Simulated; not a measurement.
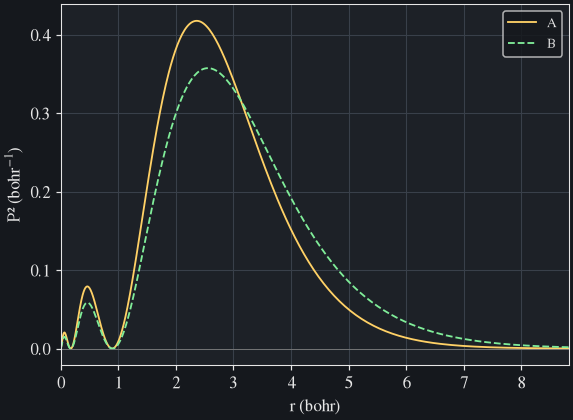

Two charge states of magnesium were computed: Mg in [Ne] 3s2; Mg⁺ in [Ne] 3s1. Theory: Dirac Kohn-Sham, PBE, spin-unpolarised, spherical densities, point nucleus (computed with the in-house radial solver). The speed of light is set to 205.554 atomic units.

The plot shows P² of the 3s orbital in both runs (large components where relativistic).

Which curve belongs to which run?

Answer. A is Mg⁺ in [Ne] 3s1 (⟨r⟩ = 2.80 bohr, eigenvalue −11.4 eV); B is Mg in [Ne] 3s2 (⟨r⟩ = 3.15 bohr, eigenvalue −4.70 eV). Fewer electrons screen less, so the orbital shrinks.

Cost: of two timed runs behind this, the shorter took 0.1 s of wall time and the longer 0.12 s, on one thread (processor not recorded).
